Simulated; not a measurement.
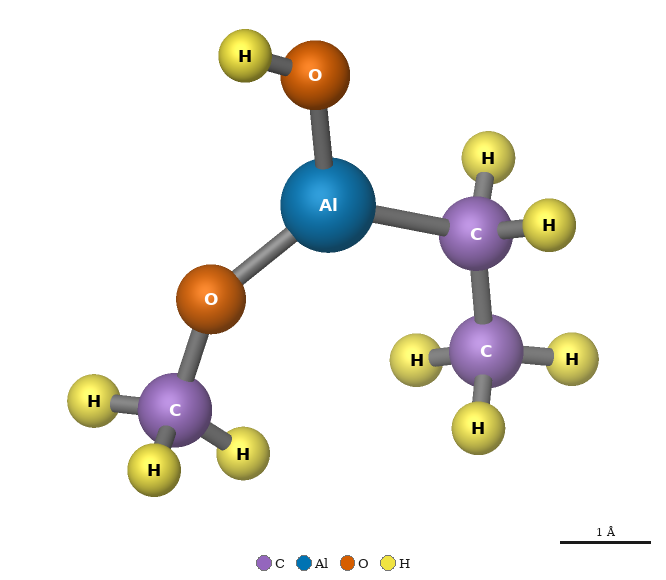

Ball-and-stick drawing of a structure. Every bond is drawn as one stick, whatever its order.

> Which formula does it have?

C3H9AlO2, 15 atoms: 3 carbon, 9 hydrogen, 1 aluminium and 2 oxygen.

> Write the SMILES.

C[CH2][Al]([OH])[O]C

> Which point group does it belong to?

Cs.

> Count the bonded pairs by element.

8 C–H, 2 Al–O, 1 C–C, 1 C–Al, 1 C–O, 1 O–H.

The parts below concern this one geometry. Atoms keep their numbers from picture to picture. The geometry was computed by an optimisation with PBE0-D4/def2-TZVP.

**Geometry**

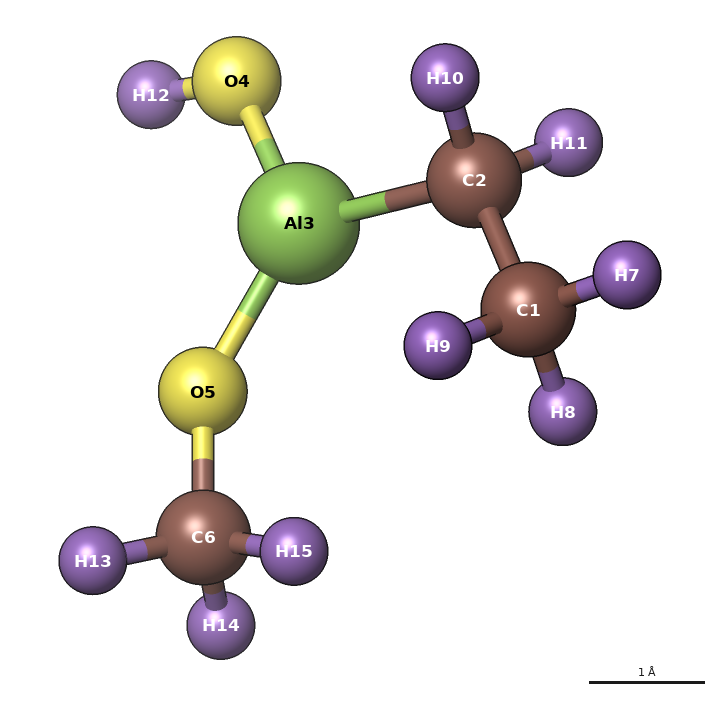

The atoms are numbered.

> Describe the coordination of atom 2.

C2 has 4 neighbours (C1 at 1.53, Al3 at 1.95, H10 at 1.10, H11 at 1.10 Å); the arrangement is tetrahedral.

> How are the neighbours of atom 1 arranged?

C1 has 4 neighbours (C2 at 1.53, H7 at 1.09, H8 at 1.09, H9 at 1.09 Å); the arrangement is tetrahedral.

> How are the neighbours of atom 5 arranged?

O5 has 2 neighbours (Al3 at 1.69, C6 at 1.39 Å); the arrangement is bent.

> Describe the coordination of atom 3.

Al3 has 3 neighbours (C2 at 1.95, O4 at 1.70, O5 at 1.69 Å); the arrangement is trigonal planar.

> What is the dihedral angle C1–C2–Al3–O4?

180° in size, that is anti.

**Levels of theory compared**

Program: an electronic-structure code.

Compare HOMO energy (eV) at these levels: B3LYP-D4/def2-TZVPP; BLYP-D4/def2-TZVPP; HSE06 (plane-wave form)-D4/def2-TZVPP; PBE-D4/def2-TZVPP; PBE0-D4/def2-SVP; SPW92 (LDA)/def2-TZVPP; r2SCAN-D4/def2-TZVPP; r2SCAN0-D4/def2-TZVPP; revPBE-D4/def2-TZVPP; ωB97M-V/def2-QZVPP; ωB97M-V/def2-TZVPP; ωB97X-V/def2-TZVPP.

```csv
level,HOMO energy (eV)
B3LYP-D4/def2-TZVPP,−7.35
BLYP-D4/def2-TZVPP,−6.07
HSE06 (plane-wave form)-D4/def2-TZVPP,−7.15
PBE-D4/def2-TZVPP,−6.16
PBE0-D4/def2-SVP,−7.45
SPW92 (LDA)/def2-TZVPP,−6.29
r2SCAN-D4/def2-TZVPP,−6.44
r2SCAN0-D4/def2-TZVPP,−7.74
revPBE-D4/def2-TZVPP,−6.10
ωB97M-V/def2-QZVPP,−9.87
ωB97M-V/def2-TZVPP,−9.84
ωB97X-V/def2-TZVPP,−9.96
```

**Charges**

The questions are on Mulliken charges. Level of theory: RKS PBE-D4/def2-TZVPP.

Give the Mulliken charges atom by atom.

```json
{"atom": "C1", "value (e)": "−0.26"}
{"atom": "C2", "value (e)": "−0.28"}
{"atom": "Al3", "value (e)": "0.51"}
{"atom": "O4", "value (e)": "−0.38"}
{"atom": "O5", "value (e)": "−0.30"}
{"atom": "C6", "value (e)": "−0.13"}
{"atom": "H7", "value (e)": "0.08"}
{"atom": "H8", "value (e)": "0.08"}
{"atom": "H9", "value (e)": "0.08"}
{"atom": "H10", "value (e)": "0.08"}
{"atom": "H11", "value (e)": "0.08"}
{"atom": "H12", "value (e)": "0.18"}
{"atom": "H13", "value (e)": "0.09"}
{"atom": "H14", "value (e)": "0.09"}
{"atom": "H15", "value (e)": "0.07"}
```

**Dipole moment**

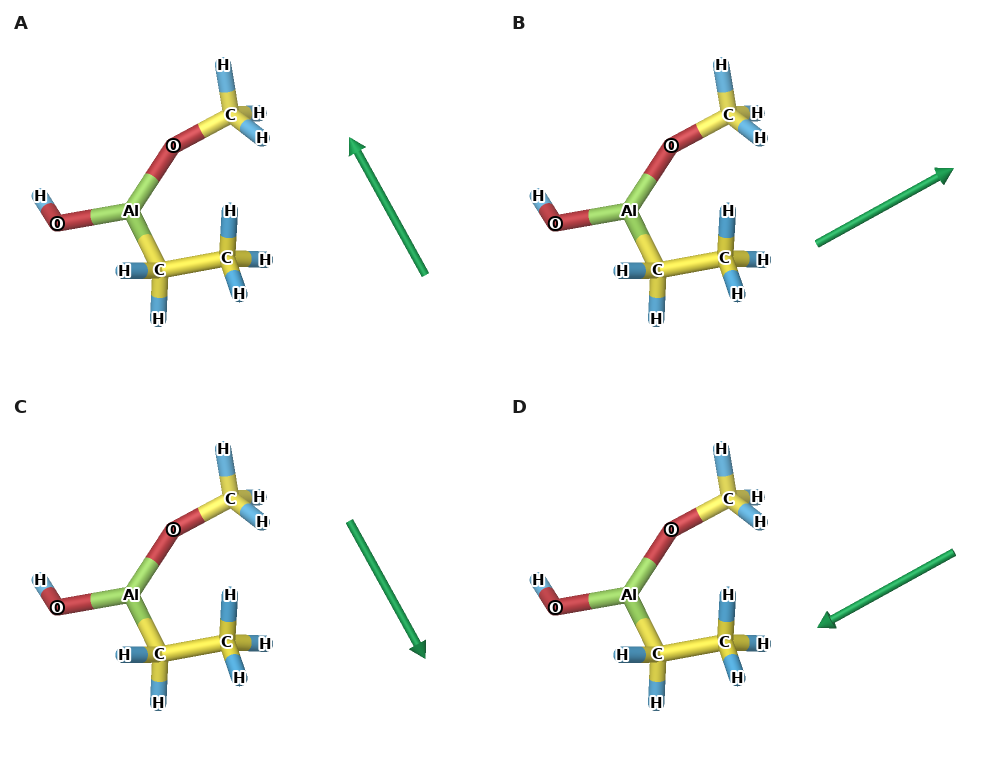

The same molecule four times, each with an arrow. Properties computed with RKS PBE0-D4/def2-TZVP.

> Which arrow points along the dipole moment, from the negative to the positive end?

B. The dipole moment is 1.24 D.

Mulliken values depend strongly on the basis set and can even reverse the polarity of a bond.

Run times: 13 timed runs behind this (inputs of 15 atoms) needed 2.4 to 36 s of wall time each (median 6 s), on 2 threads of AMD EPYC 7R13, plus one NVIDIA H100 GPU for 12 of the runs. For example: PBE0-D4/def2-SVP single point, 2.4 s on 2 threads; revPBE-D4/def2-TZVPP single point, 4.8 s on one NVIDIA H100 GPU, with 2 threads; PBE-D4/def2-TZVPP single point, 6 s on one NVIDIA H100 GPU, with 2 threads; wB97X-V/def2-TZVPP single point, 7 s on one NVIDIA H100 GPU, with 2 threads; wB97M-V/def2-TZVPP single point, 13 s on one NVIDIA H100 GPU, with 2 threads; PBE0-D4/def2-TZVP relaxation, 36 s on one NVIDIA H100 GPU, with 2 threads. Launch command of the longest: `dft run in.yaml --threads 2 --pin off --events-out ev --progress --plain --max-ram 32768MiB --backend cuda --devices 0, --max-vram 18GiB`. The times give a sense of scale, and aren't a controlled comparison. The hosts and some GPUs were shared with other jobs. The program was a development build.
